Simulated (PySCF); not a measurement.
**C6H14N2Si: density, localisation and related maps**

```xyz
23

C    -2.5242    0.5571   -1.1382
C    -1.2218    0.6830   -0.3527
N    -0.7098   -0.6267    0.0199
C    -1.3266   -1.1529    1.2171
C     0.7347   -0.7174    0.0338
C     1.3009   -0.3997   -1.3300
N     2.3630    0.2616   -1.4668
Si    3.0046    0.7877    0.0745
C     1.4969    0.1529    1.0588
H    -2.8327    1.5340   -1.5018
H    -3.3205    0.1544   -0.5180
H    -2.3805   -0.1061   -1.9868
H    -0.4751    1.1707   -0.9854
H    -1.3897    1.3243    0.5291
H    -2.4051   -1.1946    1.0760
H    -0.9641   -2.1654    1.3908
H    -1.1176   -0.5463    2.1120
H     0.9775   -1.7755    0.2109
H     0.7759   -0.7816   -2.2000
H     3.1650    2.2369    0.0614
H     4.2371    0.0693    0.3813
H     0.8623    0.9802    1.3746
H     1.7448   -0.4189    1.9497
```

Geometry: GFN2-xTB.

Method: PBE0/pcSseg-1, SCF density, gas phase, non-relativistic (PySCF).

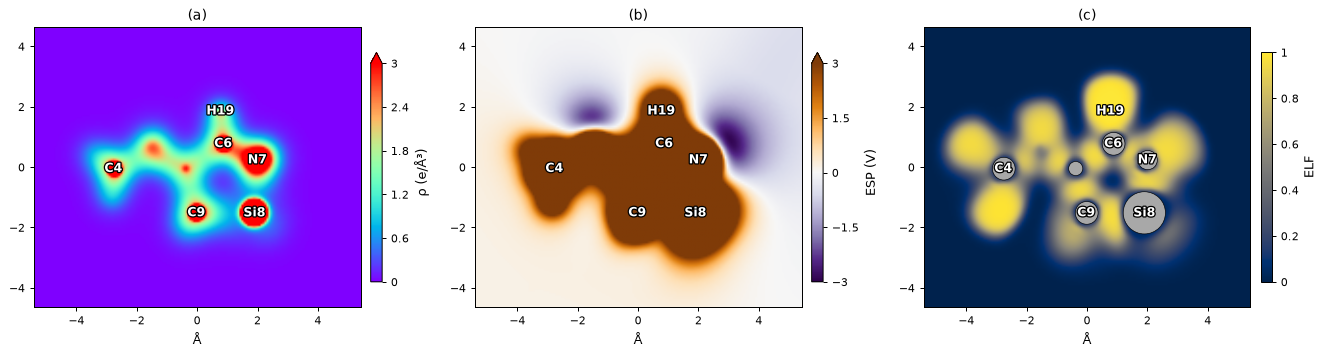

Figure 1. (a) electron density; (b) molecular electrostatic potential; (c) electron localisation function on the plane of atoms N7, Si8 and C9. Grey discs cover the atomic cores in the ELF map.

> Interpret the plot.

- Atoms in the plane: C, N, Si and H.
- C–N (1.26 Å): ρ at the midpoint is about 2.8 e/Å³; the ELF peaks at about 0.90 between the atoms (a short, multiple covalent bond).
- Si–N (1.75 Å): ρ at the midpoint is about 1.1 e/Å³; the ELF peaks at about 0.90 between the atoms, as expected for a shared but strongly polarised pair.
- C–Si (1.91 Å): ρ at the midpoint is about 0.9 e/Å³; the ELF peaks at about 0.95 between the atoms (localised, covalent bonding).
- C–H (1.09 Å): ρ is about 2.1 e/Å³ halfway; the ELF climbs to about 1 towards the hydrogen, as it does in any bond to H (a covalent bond by its length).
- The ELF also peaks beside N7 and N3, away from the bonds: lone-pair regions.
- In this plane, outside the dense part of the molecule, the potential is most negative (−2.9 V) near N7.

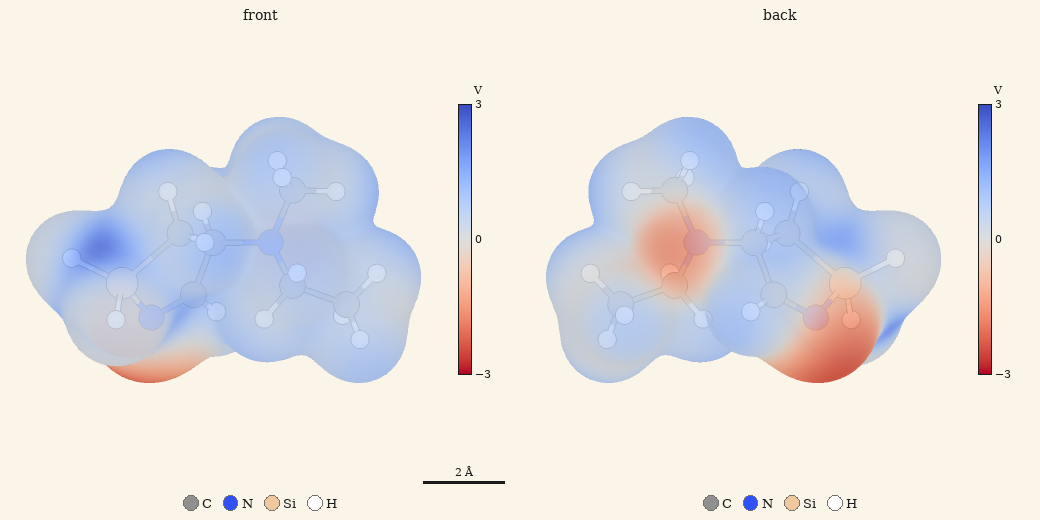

Figure 2. The electrostatic potential painted on the density surface at 0.004 e/bohr³, seen from the front and from behind; the colour scale runs from red (negative) to blue (positive).

> Where is the surface potential most negative and most positive?

The most negative region (about −2.3 V) lies over N7, the most positive (about +2.1 V) over Si8. N7 is a likely acceptor of a hydrogen bond.

> What dipole moment does the calculation give?

Its dipole moment is 2.58 D.

Time and hardware: the PBE0/pcSseg-1 NMR shielding run behind this (23 atoms in its input) needed 71 s of wall time on one thread of Arm Neoverse V1, with a peak memory of 1.1 GiB. The host was shared, so the time is rough.
